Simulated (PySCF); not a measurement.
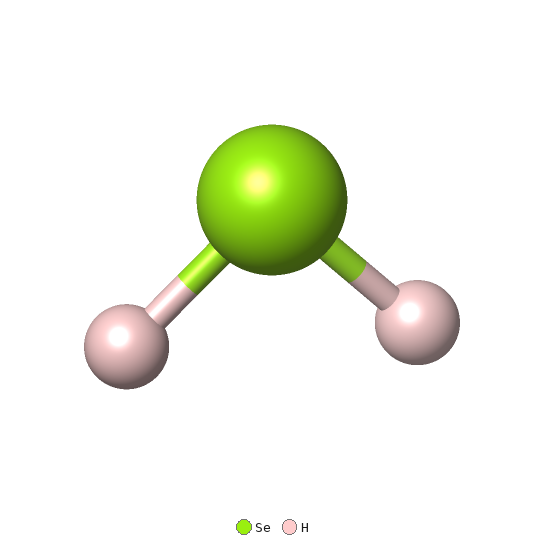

(Drawn from a calculation with PySCF.)

Every bond is drawn as one stick, whatever its order.

What does the picture show?

The molecule is H₂Se. SMILES: `[SeH2]`. This geometry has C2v symmetry. Coordination: 1 Se bent.

The PBE0-D3(BJ)/def2-SVP geometry optimisation behind this (3 atoms in its input) took 1.9 s (wall time) on one thread (processor not recorded).
